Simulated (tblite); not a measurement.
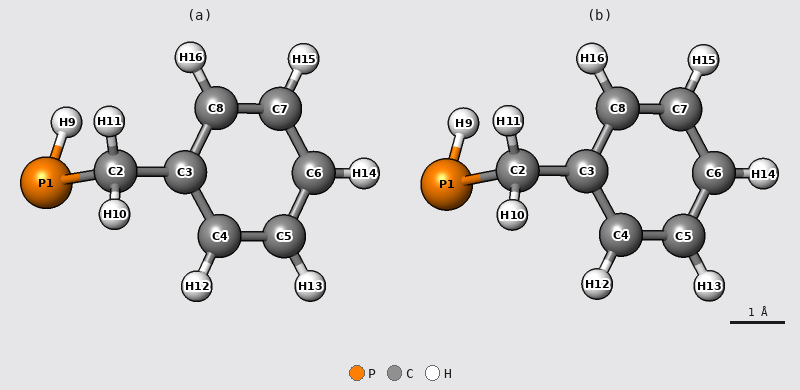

The structure of C7H8P (charge −1) before (left) and after (right) a relaxation, at one scale.

Style: ball-and-stick. Shown at a tilt.

Theory: GFN2-xTB geometry optimisation, gas phase in tblite 0.8.0. 

**Summarise the run.**

Over 30 geometry steps the energy falls by 11.7 kJ/mol. The atom that moves furthest after the best rigid fit is H9 (0.084 Å). Largest moves by element: H 0.084 Å, C 0.051 Å, P 0.051 Å. Among the contacts that change: P1–H9 1.422 → 1.369 Å, P1–C2 1.846 → 1.891 Å, C2–C3 1.515 → 1.475 Å, C3–C8 1.413 → 1.398 Å. Bond angles that change, for instance: P1–C2–H10 111.9° → 105.6°, H10–C2–H11 106.5° → 109.3°, C2–P1–H9 95.2° → 93.1°.

Run time: the GFN2-xTB geometry optimisation behind this (16 atoms in its input) took 0.17 s (wall time) on one thread of Arm Neoverse V2, with a peak memory of 0.18 GiB. The host was shared with other jobs, which can slow a run.
